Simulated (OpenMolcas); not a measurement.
# CH5FSi (SMILES C[SiH2]F) at HF/ANO-RCC-VDZ (DKH4)

What is the energy change on altering one bond length of CH5FSi at HF/ANO-RCC-VDZ (DKH4)? 

The calculation is run with OpenMolcas 26.06.

## Step 1: Starting point

CH5FSi has 8 atoms, charge 0, and is taken as a singlet. SMILES: `C[SiH2]F`. The coordinates come from a PBE0-D4/def2-TZVP relaxation.

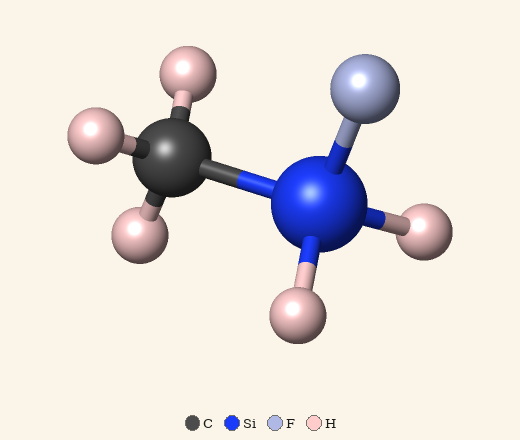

The structure, seen from a chosen angle (carbon dark grey, silicon blue, fluorine light blue, hydrogen pink).

## Step 2: The energy at HF/ANO-RCC-VDZ (DKH4)

File struct.xyz:

```xyz
8

C     -0.521400     0.700300    -0.437000
Si     0.448400    -0.642000     0.395200
F      1.946500    -0.649600    -0.178800
H     -0.562400     0.542500    -1.517100
H     -1.546700     0.713200    -0.056500
H     -0.077200     1.680300    -0.248400
H      0.538700    -0.420800     1.860700
H     -0.133700    -1.981200     0.126000
```

File job.inp:

```
&GATEWAY
 Coord=struct.xyz
 Basis=ANO-RCC-VDZ
 Group=NoSym

&SEWARD
 Relativistic=R04O02
 Expert

&SCF
 PrOrbitals=1 1
```

Command:

```
export MOLCAS_MEM=1860
pymolcas job.inp > job.log
```

Output:

```text
--- Start Module: gateway ---
[...]
--- Stop Module: gateway /rc=_RC_ALL_IS_WELL_ ---
--- Start Module: seward ---
[...]
 ###    WARNING:  EXPERT option is ON!                                       ###
 ###############################################################################
               SEWARD will generate:
[...]
      Basis functions           41
--- Stop Module: seward /rc=_RC_ALL_IS_WELL_ ---
[...]
--- Start Module: scf ---
[...]
       Convergence after  10 Iterations
[...]
::    Total SCF energy                               -429.8745900275
[...]
      Total spin, S                                     0.0000000000
[...]
      Total electronic charge=   34.000000
      Total            charge=   -0.000000
[...]
      Dipole Moment (debye):
      Origin of the operator (angstrom)=    0.6479   -0.3337    0.0403
                   X= -2.6739E+00               Y=  5.0710E-01               Z=  5.8077E-01           Total=  2.7828E+00
      Quadrupole Moment (debye*angstrom):
[...]
--- Stop Module: scf /rc=_RC_ALL_IS_WELL_ ---
[...]
```

It took 3.3 s on 1 thread of Arm Neoverse V1, shared host; peak memory 0.39 GiB.

## Step 3: The distorted shape at the same level

File struct.xyz:

```xyz
8

C     -0.543977     0.644994    -0.803414
Si     0.425823    -0.697306     0.028786
F      1.923923    -0.704906    -0.545214
H     -0.584977     0.487194    -1.883514
H     -1.569277     0.657894    -0.422914
H     -0.099777     1.624994    -0.614814
H      0.538700    -0.420800     1.860700
H     -0.156277    -2.036506    -0.240414
```

File job.inp:

```
&GATEWAY
 COORD
 struct.xyz
 BASIS
 ANO-RCC-VDZ
 GROUP
 NoSym

&SEWARD
 RELATIVISTIC
 R04O02
 EXPERT

&SCF
 PRORBITALS
 1 1
```

Command:

```
export MOLCAS_MEM=1860
pymolcas job.inp > job.log
```

Output:

```text
--- Start Module: gateway ---
[...]
--- Stop Module: gateway /rc=_RC_ALL_IS_WELL_ ---
--- Start Module: seward ---
[...]
 ###    WARNING:  EXPERT option is ON!                                       ###
 ###############################################################################
               SEWARD will generate:
[...]
      Basis functions           41
--- Stop Module: seward /rc=_RC_ALL_IS_WELL_ ---
[...]
--- Start Module: scf ---
[...]
       Convergence after  10 Iterations
[...]
::    Total SCF energy                               -429.8432015687
[...]
      Total spin, S                                     0.0000000000
[...]
      Total electronic charge=   34.000000
      Total            charge=   -0.000000
[...]
      Dipole Moment (debye):
      Origin of the operator (angstrom)=    0.6257   -0.3881   -0.3203
                   X= -2.7259E+00               Y=  4.4936E-01               Z= -1.1095E-01           Total=  2.7650E+00
      Quadrupole Moment (debye*angstrom):
[...]
--- Stop Module: scf /rc=_RC_ALL_IS_WELL_ ---
[...]
```

Run time: 3.3 s. Hardware: 1 thread of Arm Neoverse V1, shared host; peak memory 0.39 GiB.

## Step 4: What came out

At HF/ANO-RCC-VDZ (DKH4):

```
                                                          quantity          value
                                         first shape: total energy  -429.87459 Eh
                                        first shape: dipole moment         2.78 D
                                          first shape: HOMO energy      -12.94 eV
                                          first shape: LUMO energy        2.29 eV
                                        first shape: HOMO–LUMO gap       15.23 eV
                                     distorted shape: total energy  -429.84320 Eh
                                    distorted shape: dipole moment         2.76 D
                                      distorted shape: HOMO energy      -11.90 eV
                                      distorted shape: LUMO energy        2.22 eV
                                    distorted shape: HOMO–LUMO gap       14.12 eV
energy change with the Si2–H7 bond stretched from 1.485 to 1.856 Å       0.854 eV
```

What this shows: With the Si2–H7 bond stretched from 1.485 to 1.856 Å the energy rises by 0.85 eV (82.4 kJ/mol). The first shape isn't relaxed at this level, so the change isn't measured from a minimum.
